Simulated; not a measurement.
# LaW6: one candidate of a structure search, part 3 of 3

Aim: relax a trial structure of LaW6 and see where it ends.

DFT PBE, scalar-relativistic, plane waves, PAW.

**4. Full relaxation**

The end of the coarse run is made exact in the group found at a tolerance of 0.06 Å and reduced to its primitive cell.

Input file input.yaml:

```yaml
crystal:
  lattice:
    - [0.0, 4.4096770728, 4.4096770728]
    - [4.4096770728, 0.0, 4.4096770728]
    - [4.4096770728, 4.4096770728, 0.0]
  atoms:
    - { symbol: La, position: [0.0, 0.0, 0.0] }
    - { symbol: W, position: [0.7092329225, 0.2907670775, 0.2907670775] }
    - { symbol: W, position: [0.2907670775, 0.7092329225, 0.7092329225] }
    - { symbol: W, position: [0.2907670775, 0.7092329225, 0.2907670775] }
    - { symbol: W, position: [0.7092329225, 0.2907670775, 0.7092329225] }
    - { symbol: W, position: [0.2907670775, 0.2907670775, 0.7092329225] }
    - { symbol: W, position: [0.7092329225, 0.7092329225, 0.2907670775] }
basis:
  ecutwfc: 420
kpoints:
  mp_grid: { grid: [8, 8, 8] }
hamiltonian:
  xc: pbe
scf:
  occupations: { method: gaussian, width: 0.1 }
output:
  forces: true
  stress: true
  eigenvalues: true
  write_density: true
  write_potential: true
  elf: true
  volumetric_format: npy
relax:
  adjacent_minimum: "off"
  f_tol: 0.01
  max_steps: 80
  cell: { stress_tol: 0.05 }
```

The run is started by

```
> dft run input.yaml --threads 1 --pin off --max-ram 2560MiB --backend cpu --events-out ev --progress --plain --runs-dir out
```

Output:

```text
Warning: RAYON_NUM_THREADS=1 ignored (pool sized by the plan → 1); use --threads N
Engine: dft, x86_64-unknown-linux-gnu
Pseudopotentials: kind: paw
Pseudopotential: La, paw, valence charge 11, recommended cutoff 420 eV (normal), La.paw
Pseudopotential: W, paw, valence charge 14, recommended cutoff 420 eV (normal), W.paw
Functional definition: PBE
  parameter kappa = 0.804
  parameter beta = 0.06672455060314922
  exchange = pbe_x(kappa = kappa, mu = beta*pi^2/3)
  correlation = pbe_c(beta = beta)
Crystal: 7 atoms, lattice volume = 171.495 Å³
Basis set: ecut = 420 eV, 3383 PW (Γ), exchange–correlation on 90×90×90 points (8 copies of the dense FFT grid, shifted against one another)
Bands: 57, of which v1, the nominal top of the filled ones, is band 48 counted from 1 (47 counted from 0)
Symmetry: 48 space group operations
Space group: Fm-3m (ITA 225), of the structure as read, at distance tolerance 5.6e-5 Å
k-points: 29 of 512
Non-local potential: La, projectors of the file, l = 0: 3, l = 1: 2, l = 2: 2, l = 3: 3
Non-local potential: W, projectors of the file, l = 0: 3, l = 1: 2, l = 2: 2, l = 3: 1
PAW form: soft (Blöchl's): semilocal exchange-correlation on the pseudo side does not see the compensation charge
PAW one-centre angular grid: La, 590 points (default); XC on 64 Gauss nodes
PAW one-centre angular grid: W, 590 points (default); XC on 64 Gauss nodes
Initial density: superposition of atomic densities (neutral atoms: chi_scale 0, normalization atom), corrected by the library's trained network
Initial wavefunctions: pseudopotential atomic-orbital guess
Functional: x = pbe(κ = 0.804, μ = 0.2195149727645171), c = pbe(β = 0.06672455060314922)
SCF iter   1: F=—  HF=-68542.679649 eV  |F-HF|=—  |Δ(HF+E_count)|=         —  Δρ=1.92e-2  dr2=1.63e0  ethr=1.77e-3  ⟨swp⟩=7.7  Hψ=6362  notcnv=0
preconditioner: auto → LDOS  [metal: Δε(μ)=0.006 eV  Ē_g=5.404 eV  σ=0.100 eV  W_gap=0.03  n_scr=58 (ndim 8)  ℏωp=19.0 eV  f_vac=0.034  D(μ)=2.77/eV (n_scr^D=14)  β→1.0]
SCF iter   2: F=—  HF=-68542.862870 eV  |F-HF|=—  |Δ(HF+E_count)|=   1.83e-1  Δρ=2.02e-2  dr2=2.99e0  ethr=1.72e-3  ⟨swp⟩=3.6  Hψ=3387  notcnv=0  defer=87
SCF iter   3: F=—  HF=-68542.399132 eV  |F-HF|=—  |Δ(HF+E_count)|=   4.64e-1  Δρ=2.47e-3  dr2=1.33e-2  ethr=1.72e-3  ⟨swp⟩=3.0  Hψ=2486  notcnv=0  defer=90
SCF iter   4: F=—  HF=-68542.398607 eV  |F-HF|=—  |Δ(HF+E_count)|=   5.25e-4  Δρ=5.89e-4  dr2=3.93e-4  ethr=1.40e-5  ⟨swp⟩=2.0  Hψ=3290  notcnv=0  defer=87
SCF iter   5: F=—  HF=-68542.398828 eV  |F-HF|=—  |Δ(HF+E_count)|=   2.21e-4  Δρ=1.18e-4  dr2=5.43e-5  ethr=4.14e-7  ⟨swp⟩=2.7  Hψ=2774  notcnv=0  defer=87
SCF iter   6: F=—  HF=-68542.399002 eV  |F-HF|=—  |Δ(HF+E_count)|=   1.74e-4  Δρ=2.90e-5  dr2=1.66e-6  ethr=5.71e-8  ⟨swp⟩=2.0  Hψ=2194  notcnv=0  defer=87
SCF iter   7: F=-68542.399003 eV  HF=-68542.399003 eV  |F-HF|=1.49e-8  |Δ(HF+E_count)|=   6.22e-7  Δρ=5.38e-6  dr2=6.32e-8  ethr=1.05e-10  ⟨swp⟩=18.7  Hψ=16070  notcnv=0
SCF 1 converged in 7 iterations: F = -68542.399003 eV  dr2 = 6.32e-8
relax step   1: F+E_penalty+E_count = -68542.39900276 eV  Δ(F+E_penalty+E_count) = +0.000e0 eV  max|allowed force component| = 5.280e-2 eV/Å  Δτ_max = 0.0000 Å  P = +0.080 GPa  Ω = 171.495 Å³  (7 SCF iters, dr2 threshold 1.00e-7 eV, accepted)
Crystal: 7 atoms, lattice volume = 172.038 Å³
Initial density: handed on by an earlier stage of this run
Initial wavefunctions: those handed on with the density
iter 1 solved again at ethr=7.40e-6 eV; its pass at ethr=3.10e-3 eV (dr2=7.03e-3 eV) is discarded
SCF iter   1: F=—  HF=-68542.400148 eV  |F-HF|=—  |Δ(HF+E_count)|=         —  Δρ=1.05e-3  dr2=6.92e-3  ethr=7.40e-6  ⟨swp⟩=1.1  Hψ=6022  notcnv=0
preconditioner: auto → LDOS  [metal: Δε(μ)=0.038 eV  Ē_g=5.399 eV  σ=0.100 eV  W_gap=0.21  n_scr=58 (ndim 8)  ℏωp=19.0 eV  f_vac=0.033  D(μ)=2.67/eV (n_scr^D=14)  β→1.0]
SCF iter   2: F=—  HF=-68542.401114 eV  |F-HF|=—  |Δ(HF+E_count)|=   9.66e-4  Δρ=1.30e-3  dr2=1.38e-2  ethr=7.28e-6  ⟨swp⟩=2.3  Hψ=3111  notcnv=0
SCF iter   3: F=—  HF=-68542.399246 eV  |F-HF|=—  |Δ(HF+E_count)|=   1.87e-3  Δρ=4.03e-4  dr2=1.19e-3  ethr=7.28e-6  ⟨swp⟩=2.0  Hψ=2212  notcnv=0
SCF iter   4: F=—  HF=-68542.399081 eV  |F-HF|=—  |Δ(HF+E_count)|=   1.65e-4  Δρ=2.94e-5  dr2=1.63e-6  ethr=1.26e-6  ⟨swp⟩=2.0  Hψ=2214  notcnv=0
SCF iter   5: F=—  HF=-68542.399248 eV  |F-HF|=—  |Δ(HF+E_count)|=   1.67e-4  Δρ=6.48e-6  dr2=8.94e-8  ethr=1.83e-10  ⟨swp⟩=15.6  Hψ=18970  notcnv=0
SCF iter   6: F=-68542.399248 eV  HF=-68542.399248 eV  |F-HF|=8.44e-10  |Δ(HF+E_count)|=  2.47e-10  Δρ=1.16e-6  dr2=2.91e-9  ethr=9.41e-11  ⟨swp⟩=7.2  Hψ=11438  notcnv=0
the search or the solves at the SCF's close seem to have found levels that the self-consistency loop had missed (the run counts 1). By its estimate they hold under 1e-12 electrons; where the run keeps them, the occupations were computed again with them
SCF 2 converged in 6 iterations: F = -68542.399248 eV  dr2 = 2.91e-9
relax step   2: F+E_penalty+E_count = -68542.39924810 eV  Δ(F+E_penalty+E_count) = -2.453e-4 eV  max|allowed force component| = 3.382e-2 eV/Å  Δτ_max = 0.0037 Å  P = +0.018 GPa  Ω = 172.038 Å³  energy of the carried Pulay correction = -1.268e-4 eV  (6 SCF iters, dr2 threshold 1.74e-7 eV, accepted)
Crystal: 7 atoms, lattice volume = 171.931 Å³
iter 1 solved again at ethr=7.41e-7 eV; its pass at ethr=3.10e-3 eV (dr2=7.04e-4 eV) is discarded
SCF iter   1: F=—  HF=-68542.399329 eV  |F-HF|=—  |Δ(HF+E_count)|=         —  Δρ=3.36e-4  dr2=7.01e-4  ethr=7.41e-7  ⟨swp⟩=1.0  Hψ=6033  notcnv=0
preconditioner: auto → LDOS  [metal: Δε(μ)=0.046 eV  Ē_g=5.400 eV  σ=0.100 eV  W_gap=0.25  n_scr=58 (ndim 8)  ℏωp=19.0 eV  f_vac=0.033  D(μ)=2.75/eV (n_scr^D=14)  β→1.0]
SCF iter   2: F=—  HF=-68542.399415 eV  |F-HF|=—  |Δ(HF+E_count)|=   8.56e-5  Δρ=4.09e-4  dr2=1.38e-3  ethr=7.38e-7  ⟨swp⟩=2.3  Hψ=2829  notcnv=0
SCF iter   3: F=—  HF=-68542.399236 eV  |F-HF|=—  |Δ(HF+E_count)|=   1.78e-4  Δρ=1.31e-4  dr2=1.30e-4  ethr=7.38e-7  ⟨swp⟩=2.0  Hψ=2204  notcnv=0
SCF iter   4: F=—  HF=-68542.399226 eV  |F-HF|=—  |Δ(HF+E_count)|=   1.02e-5  Δρ=8.65e-6  dr2=1.04e-7  ethr=1.37e-7  ⟨swp⟩=2.0  Hψ=2211  notcnv=0
SCF iter   5: F=—  HF=-68542.399389 eV  |F-HF|=—  |Δ(HF+E_count)|=   1.63e-4  Δρ=2.10e-6  dr2=8.07e-9  ethr=7.53e-11  ⟨swp⟩=12.9  Hψ=16269  notcnv=0
SCF iter   6: F=-68542.399389 eV  HF=-68542.399389 eV  |F-HF|=5.82e-11  |Δ(HF+E_count)|=  5.68e-10  Δρ=3.28e-7  dr2=2.87e-10  ethr=8.50e-12  ⟨swp⟩=6.5  Hψ=10590  notcnv=0
SCF 3 converged in 6 iterations: F = -68542.399389 eV  dr2 = 2.87e-10
relax step   3: F+E_penalty+E_count = -68542.39938910 eV  Δ(F+E_penalty+E_count) = -1.410e-4 eV  max|allowed force component| = 3.515e-3 eV/Å  Δτ_max = 0.0013 Å  P = -0.024 GPa  Ω = 171.931 Å³  energy of the carried Pulay correction = -1.019e-4 eV  (6 SCF iters, dr2 threshold 7.15e-8 eV, accepted)
Initial wavefunctions: pseudopotential atomic-orbital guess (no wavefunctions were taken with the density)
iter 1 solved again at ethr=1.54e-7 eV; its pass at ethr=3.10e-3 eV (dr2=1.47e-4 eV) is discarded
SCF iter   1: F=—  HF=-68542.399309 eV  |F-HF|=—  |Δ(HF+E_count)|=         —  Δρ=4.35e-6  dr2=5.55e-9  ethr=1.54e-7  ⟨swp⟩=4.3  Hψ=11931  notcnv=0
eigensolver tolerance schedule: the retry pair's looser diagonalisation over-reported the residual by 26409.68 of it (diagonalisation noise at an unbounded share of the residual, at the tolerance the schedule requests for it); recorded, not acted on — ethr = c·dr2/N_el stays at c = 1.0e-1
preconditioner: auto → LDOS  [metal: Δε(μ)=0.044 eV  Ē_g=5.400 eV  σ=0.100 eV  W_gap=0.24  n_scr=58 (ndim 8)  ℏωp=19.0 eV  f_vac=0.033  D(μ)=2.74/eV (n_scr^D=14)  β→1.0]
SCF iter   2: F=—  HF=-68542.399479 eV  |F-HF|=—  |Δ(HF+E_count)|=   1.71e-4  Δρ=1.21e-6  dr2=2.73e-9  ethr=5.84e-12  ⟨swp⟩=4.2  Hψ=5593  notcnv=0
SCF iter   3: F=—  HF=-68542.399479 eV  |F-HF|=—  |Δ(HF+E_count)|=  9.75e-10  Δρ=3.56e-7  dr2=4.36e-10  ethr=2.87e-12  ⟨swp⟩=2.1  Hψ=2917  notcnv=0
SCF iter   4: F=—  HF=-68542.399479 eV  |F-HF|=—  |Δ(HF+E_count)|=  1.46e-11  Δρ=1.81e-7  dr2=2.07e-10  ethr=1.00e-12  ⟨swp⟩=2.1  Hψ=2606  notcnv=0
SCF iter   5: F=-68542.399479 eV  HF=-68542.399479 eV  |F-HF|=1.46e-11  |Δ(HF+E_count)|=  5.82e-11  Δρ=5.03e-8  dr2=1.10e-11  ethr=1.00e-12  ⟨swp⟩=9.3  Hψ=9542  notcnv=0
SCF 4 converged in 5 iterations: F = -68542.399479 eV  dr2 = 1.10e-11
relax step   4: F+E_penalty+E_count = -68542.39947929 eV  Δ(F+E_penalty+E_count) = -9.018e-5 eV  max|allowed force component| = 3.520e-3 eV/Å  Δτ_max = 0.0000 Å  P = -0.024 GPa  Ω = 171.931 Å³  stress off target by 2.40e-2 GPa  SCF on the basis re-selected at this cell (its energy is not comparable with the rows above)  (5 SCF iters)
basis re-selected at this cell: Δ(F+E_penalty+E_count) = -9.018e-5 eV, ΔP = -0.000 GPa vs the last step (what re-selecting the basis moved, of the pressure what is left beyond the Pulay correction that the steps carried, after the strain that the cell walked since its last selection, with what the two solves' SCF thresholds leave and, on support functions, any second-order correction that the steps lacked; it is no measure of the basis error at this ecutwfc). This SCF's stress stands 2.40e-2 GPa from its target on what of the cell is left free (relax.cell.stress_tol is 5.00e-2 GPa) and its largest allowed force component is 3.52e-3 eV/Å (relax.f_tol is 1.00e-2 eV/Å): within both
SCF converged after 5 iterations
Free energy (F): -68542.399479 eV
Harris-Foulkes:  -68542.399479 eV  (|F-HF|=1.46e-11)
Internal energy: -68542.385794 eV  (E = F + TS)
E sigma→0 (E₀):  -68542.392637 eV
Entropy (-TS):   -0.013685 eV (-1.955 meV/atom)
Fermi energy:    13.238656 eV
--- Per-component energies (eV) ---
  E_band       = -1231.197093
  E_kinetic    = 2896.424523
  E_local      = -7751.613405  (includes V_loc(G=0)·N_el)
  E_nonlocal   = 117.709171
  E_hartree    = 2945.475642
  E_xc         = -1732.324305
  E_vxc        = -1569.676116  (∫ρ·V_xc dr)
  E_paw        = -56795.266147  (= ΣΔE_a)
  E_vpaw       = -814.992385  (= ΣTr[D̂ρ^β])
  E_aug_tail   = -0.000361  (compensation charges beyond the density's cutoff)
  E_ewald      = -8222.790911
  E_smearing   = -0.013685  (= −TS)
  E_closure    = -0.000000  (closes the sum)
  Σ components = -68542.399479   (vs F -68542.399479, Δ=0.00e0)
--- Forces (eV/Å), atoms counted from 1 ---
  atom   1  La    -0.00000000     0.00000000    -0.00000000
  atom   2  W      0.00351976     0.00000000     0.00000000
  atom   3  W     -0.00351976    -0.00000000    -0.00000000
  atom   4  W     -0.00000000     0.00351976    -0.00000000
  atom   5  W     -0.00000000    -0.00351976    -0.00000000
  atom   6  W     -0.00000000     0.00000000     0.00351976
  atom   7  W      0.00000000    -0.00000000    -0.00351976
  max |Σ_I F_I| component: 1.37e-17 eV/Å
--- Stress (GPa, compression-positive) ---
       -0.024005       0.000000       0.000000
        0.000000      -0.024005       0.000000
        0.000000       0.000000      -0.024005
  P = ⅓ Tr σ = -0.0240 GPa (-0.240 kbar)
--- Band table (eV; the first three rows and the last of 29) ---
  k-point 0: bands = ["-60.4088", "-60.3006", "-60.3006", "-60.3006", "-60.2470", "-60.2470", "-25.6793", "-25.1532", "-25.1532", "-25.1532", "-24.9081", "-24.9081", "-24.9081", "-24.4500", "-24.4500", "-24.4500", "-24.4115", "-24.4115", "-24.2551", "-24.2551", "-24.2551", "-24.1485", "-24.1485", "-24.1485", "-18.0401", "-2.6889", "-2.6889", "-2.6889", "7.1000", "9.0095", "9.4512", "9.4512", "9.4512", "10.2239", "10.3233", "10.3233", "10.3233", "10.6182", "10.6182", "12.3796", "12.3796", "12.3796", "12.6678", "12.6678", "13.3688", "13.3688", "13.3688", "13.9710", "13.9710", "13.9710", "15.5912", "15.5912", "15.5912", "15.8448", "15.8448", "15.8920", "15.8920"]
  k-point 1: bands = ["-60.4086", "-60.3008", "-60.3005", "-60.3005", "-60.2471", "-60.2471", "-25.6656", "-25.1607", "-25.1478", "-25.1478", "-24.9066", "-24.9061", "-24.9061", "-24.4514", "-24.4514", "-24.4486", "-24.4162", "-24.4162", "-24.2672", "-24.2555", "-24.2555", "-24.1504", "-24.1504", "-24.1499", "-18.0339", "-2.6999", "-2.6798", "-2.6798", "7.2228", "9.0458", "9.4745", "9.5279", "9.5279", "10.2379", "10.2379", "10.2771", "10.2912", "10.7284", "10.7284", "12.3053", "12.3053", "12.4676", "12.5937", "12.5937", "13.0577", "13.2247", "13.2247", "14.0250", "14.2190", "14.2190", "14.9045", "15.0856", "15.0856", "15.7352", "15.7352", "15.8230", "15.8230"]
  k-point 2: bands = ["-60.4081", "-60.3013", "-60.3003", "-60.3003", "-60.2473", "-60.2473", "-25.6299", "-25.1813", "-25.1346", "-25.1346", "-24.9027", "-24.9012", "-24.9012", "-24.4549", "-24.4549", "-24.4452", "-24.4277", "-24.4277", "-24.2968", "-24.2563", "-24.2563", "-24.1550", "-24.1550", "-24.1535", "-18.0189", "-2.7262", "-2.6578", "-2.6578", "7.5657", "9.1312", "9.5287", "9.6963", "9.6963", "10.1610", "10.1610", "10.1718", "10.4657", "10.9252", "10.9252", "12.1750", "12.1750", "12.3815", "12.4514", "12.4514", "12.7169", "12.8566", "12.8566", "13.8573", "14.1776", "14.5732", "14.5732", "14.6163", "14.6163", "15.4792", "15.4792", "15.4875", "15.7573"]
  k-point 28: bands = ["-60.4070", "-60.3007", "-60.3006", "-60.3006", "-60.2483", "-60.2474", "-25.5519", "-25.1538", "-25.1262", "-25.1262", "-24.8953", "-24.8953", "-24.8814", "-24.5378", "-24.4646", "-24.4545", "-24.4545", "-24.4245", "-24.2856", "-24.2856", "-24.2738", "-24.1733", "-24.1607", "-24.1607", "-17.9844", "-2.6714", "-2.6514", "-2.6514", "7.5129", "9.6534", "9.9854", "9.9854", "10.0517", "10.4296", "10.4296", "10.8782", "10.9342", "11.0782", "11.2305", "11.2305", "11.9457", "12.1844", "12.1844", "12.2110", "12.2725", "12.5864", "12.5864", "12.6626", "13.9916", "14.0158", "14.0387", "14.3120", "14.6997", "14.6997", "14.9685", "14.9685", "15.1215"]
--- Relaxed structure (3 steps of the walk, 3 accepted, 1 SCFs on fresh bases) ---
  F+E_penalty+E_count = -68542.39947929 eV   max|allowed force component| = 3.520e-3 eV/Å   (the final SCF, on the basis selected at the relaxed cell)
  cell:  # Å, volume = 171.9311 Å³
    - [1.0445512667435958e-33, 4.413415238274145, 4.413415238274145]
    - [4.413415238274145, 8.916901057567279e-35, 4.413415238274145]
    - [4.413415238274145, 4.413415238274145, 2.165533113980626e-34]
  atoms:
    - { symbol: La, position: [7.024823908134321e-20, -1.4049647816268516e-20, -7.024823908134219e-21] }
    - { symbol: W, position: [0.7089548670253181, 0.2910451329746821, 0.29104513297468204] }
    - { symbol: W, position: [0.29104513297468226, 0.708954867025318, 0.708954867025318] }
    - { symbol: W, position: [0.2910451329746821, 0.7089548670253181, 0.29104513297468204] }
    - { symbol: W, position: [0.708954867025318, 0.29104513297468226, 0.708954867025318] }
    - { symbol: W, position: [0.2910451329746821, 0.2910451329746821, 0.7089548670253181] }
    - { symbol: W, position: [0.708954867025318, 0.708954867025318, 0.29104513297468226] }
```

Wall time 89 s (1 thread of Intel Xeon at 2.70GHz, shared host); peak memory 0.61 GiB.

Step by step:

```
step  energy from step 1 (eV/cell)  largest force component (eV/Å)  pressure (GPa)  volume (Å³)
   1                        0.0000                          0.0528            0.08       171.49
   2                       -0.0002                          0.0338            0.02       172.04
   3                       -0.0004                          0.0035           -0.02       171.93
   4                       -0.0005                          0.0035           -0.02       171.93
```

Step 1 is the start. Step 4 repeats the geometry before it on a plane-wave basis chosen anew for that cell, so its energy need not be comparable with the rows above.

Lengths and angles in the start's conventional setting:

|  | before | after | change |
| --- | --- | --- | --- |
| a (Å) | 8.819 | 8.827 | +0.1 % |
| b (Å) | 8.819 | 8.827 | +0.1 % |
| c (Å) | 8.819 | 8.827 | +0.1 % |
| volume (Å³/atom) | 24.50 | 24.56 | +0.3 % |
| shortest distance (Å) | 2.564 | 2.569 | +0.2 % |
| space group (0.01 Å) | Fm-3m | Fm-3m | same |

Forces and stress were held to the start's 48 operations: a distortion of lower symmetry was not tested.

The maps below are laid out on this run's own conventional cell (a, b, c = 8.827, 8.827, 8.827 Å).

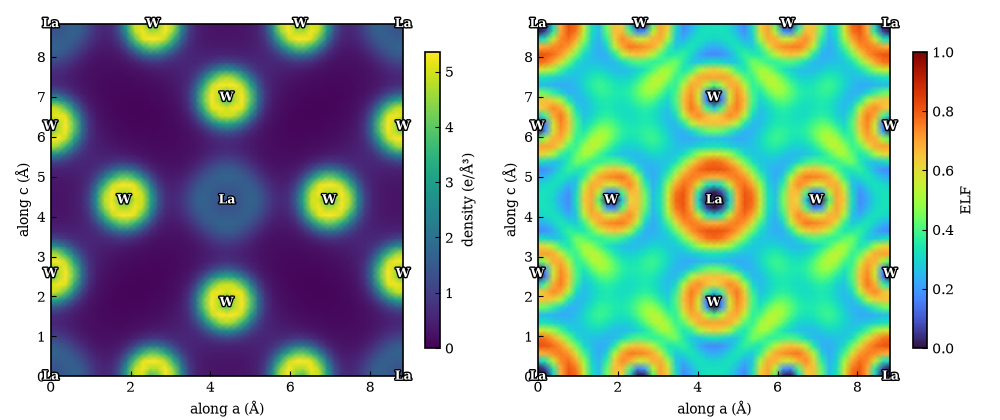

Density (left) and ELF (right) in a lattice plane of the grid's cell (edges 8.83 and 8.83 Å, at 0.000 of the third edge), which holds La and W. Only atoms in the plane are labelled. Both are smooth fields of the valence electrons: close to the nuclei they are not physical.

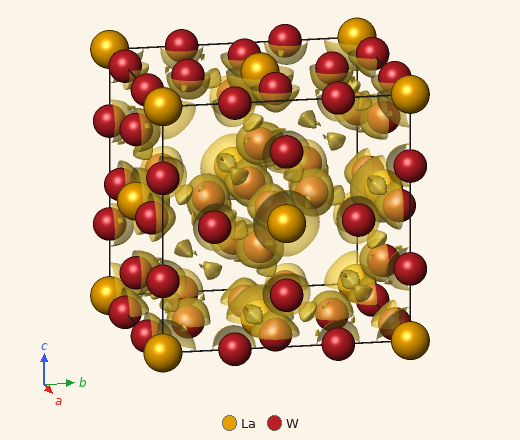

Surface of ELF = 0.54, drawn in one cell.

Outside the cores ELF peaks at 0.60 between the atoms, 1.6 Å from W.

**5. Variant: dispersion d3bj**

Input file input.yaml:

```yaml
crystal:
  lattice:
    - [0.0, 4.4134152383, 4.4134152383]
    - [4.4134152383, 0.0, 4.4134152383]
    - [4.4134152383, 4.4134152383, 0.0]
  atoms:
    - { symbol: La, position: [0.0, 0.0, 0.0] }
    - { symbol: W, position: [0.708954867, 0.291045133, 0.291045133] }
    - { symbol: W, position: [0.291045133, 0.708954867, 0.708954867] }
    - { symbol: W, position: [0.291045133, 0.708954867, 0.291045133] }
    - { symbol: W, position: [0.708954867, 0.291045133, 0.708954867] }
    - { symbol: W, position: [0.291045133, 0.291045133, 0.708954867] }
    - { symbol: W, position: [0.708954867, 0.708954867, 0.291045133] }
basis:
  ecutwfc: 420
kpoints:
  mp_grid: { grid: [8, 8, 8] }
hamiltonian:
  xc: pbe
  dispersion: d3bj
scf:
  occupations: { method: gaussian, width: 0.1 }
output:
  forces: true
  eigenvalues: true
  stress: true
```

The run is started by

```
> dft run input.yaml --threads 1 --pin off --max-ram 2560MiB --backend cpu --events-out ev --progress --plain --runs-dir out
```

Output, shortened:

```text
Warning: RAYON_NUM_THREADS=1 ignored (pool sized by the plan → 1); use --threads N
[...]
Pseudopotentials: kind: paw
Pseudopotential: La, paw, valence charge 11, recommended cutoff 420 eV (normal), La.paw
Pseudopotential: W, paw, valence charge 14, recommended cutoff 420 eV (normal), W.paw
Functional definition: PBE
[...]
Crystal: 7 atoms, lattice volume = 171.931 Å³
[...]
  atom   4  W     -0.00000000    -0.01202879    -0.00000000
  atom   5  W      0.00000000     0.01202879    -0.00000000
  atom   6  W     -0.00000000     0.00000000    -0.01202879
  atom   7  W     -0.00000000    -0.00000000     0.01202879
[...]
--- Stress (GPa, compression-positive) ---
       -4.225706       0.000000       0.000000
       -0.000000      -4.225706      -0.000000
       -0.000000      -0.000000      -4.225706
  P = ⅓ Tr σ = -4.2257 GPa (-42.257 kbar)
--- Band table (eV; the first three rows and the last of 29) ---
[...]
```

It took 20 s on 1 thread of Intel Xeon at 2.70GHz, shared host; peak memory 0.58 GiB.

```csv
run,ending,energy change,pressure (GPa),gap (eV),force (eV/Å),cycles,time
step 4,converged,0,0.0,0.00,0.00,-,89 s
variant,converged,-608.2 meV/atom (offset of the dispersion model),-4.2,0.00,0.01,7,20 s
```

Changing the dispersion term moves the energy by -608.2 meV/atom, and the pressure goes from 0.0 to -4.2 GPa. The dispersion term adds attraction between atoms and pulls the pressure down.

**6. Results**

This closing draws on all 3 parts. Changes of volume or cell count from the first structure of part 1.

```
                              quantity                                                                      value
symmetry at the end (tolerance 0.05 Å)                                                space group Fm-3m (No. 225)
                     conventional cell  a = 8.827 Å, b = 8.827 Å, c = 8.827 Å, α = 90.00°, β = 90.00°, γ = 90.00°
                                volume                                                              24.56 Å³/atom
              energy over the elements                                                              +2.38 eV/atom
                       gap on the mesh                                                               none (metal)
```

The space group Fm-3m (No. 225) is kept, and the volume per atom grows by 6.8 % from the first guess. The formation energy is positive, so the separate elements lie lower. No finished test with a distortion of lower symmetry is shown, so the end may be a saddle point. Spin-orbit coupling is left out for La, W.
